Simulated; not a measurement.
# Li on the Ni(111) surface

Li atoms on one face of a Ni(111) slab of four planes, one for every nine atoms of the outermost plane. The atoms were relaxed with PBE. Deeper planes are drawn paler.

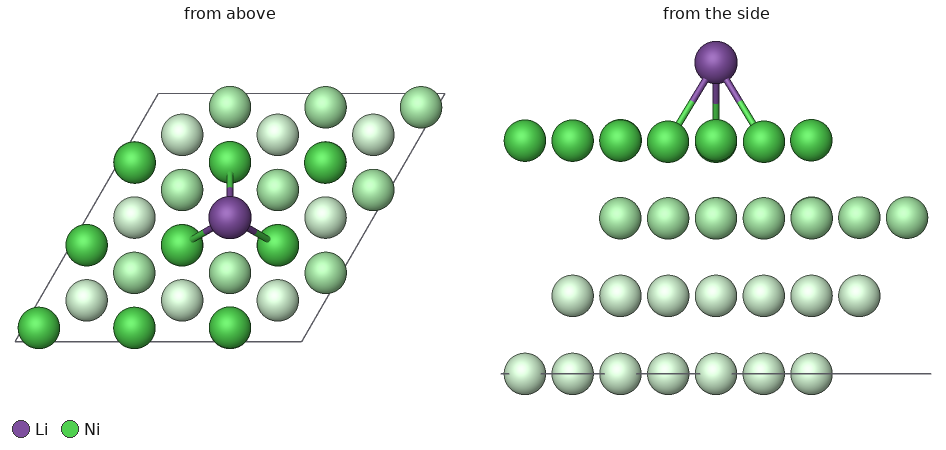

Each Li sits in a hollow between three atoms, 2.04 Å above the outermost plane of Ni, with Li–Ni distances of 2.52 Å. No atom of the second plane lies below it, which makes it the fcc hollow. Whether another site would be lower in energy isn't told by this run.

Run time: 25 min on 4 threads of Arm Neoverse V1, shared host (relaxation of atoms, PBE, spin-polarised, LiNi36, 37 atoms, k-mesh 4×4×1, cutoff 420 eV).
